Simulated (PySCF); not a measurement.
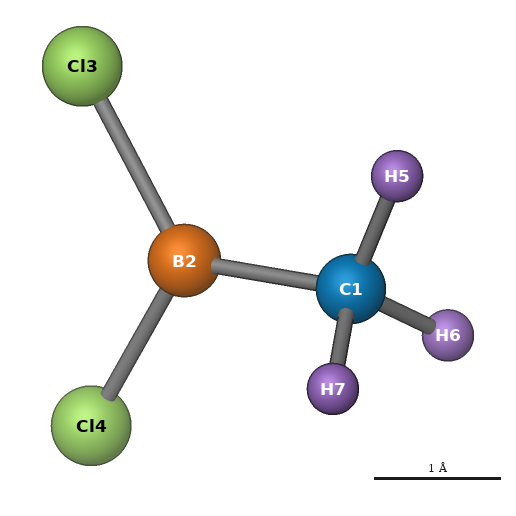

Orthographic view with a scale bar. The geometry was computed by an optimisation with PBE0-D3(BJ)/def2-SVP. No frequency run is at hand to confirm it as a minimum.

Give an XYZ file in the frame of the picture: x to the right, y up, z towards the viewer, origin at the mean of the atomic positions.

```xyz
7
CH3BCl2
C    0.65  -0.09   0.38
B   -0.68   0.13  -0.39
Cl  -1.50   1.69  -0.41
Cl  -1.42  -1.19  -1.28
H    1.02   0.81   0.89
H    1.43  -0.46  -0.31
H    0.51  -0.89   1.13
```

Time and hardware: the PBE0-D3(BJ)/def2-SVP geometry optimisation behind this (7 atoms in its input) needed 8.2 s (wall time) on one thread (processor not recorded).
